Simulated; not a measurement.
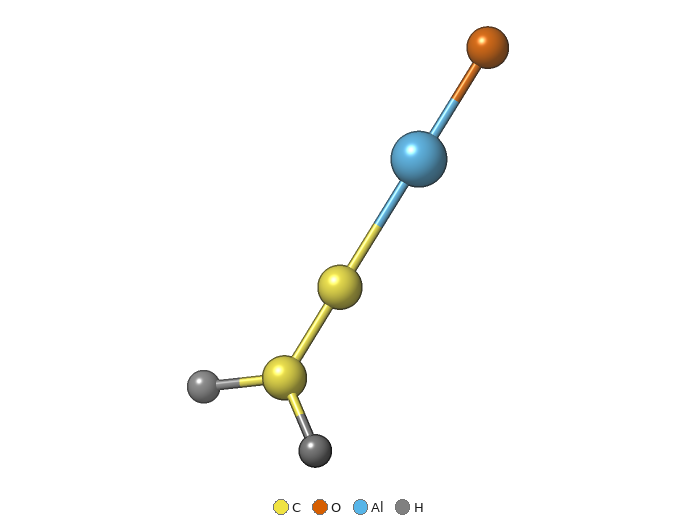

State: neutral, doublet. Computed geometry: PBE-D4/def2-SVP optimisation. No frequency run is at hand to confirm it as a minimum. Level of theory: UKS PBE-D4/def2-SVP.

Give the dipole moment at this level.

Answer. 5.09 D.

What is the ⟨S²⟩ of the determinant?

Answer. 0.758.

Timing: the run behind this (6 atoms in its input) took 32 s on 2 threads of Arm Neoverse N1. The host was shared, so the time is rough. The program was a development build.
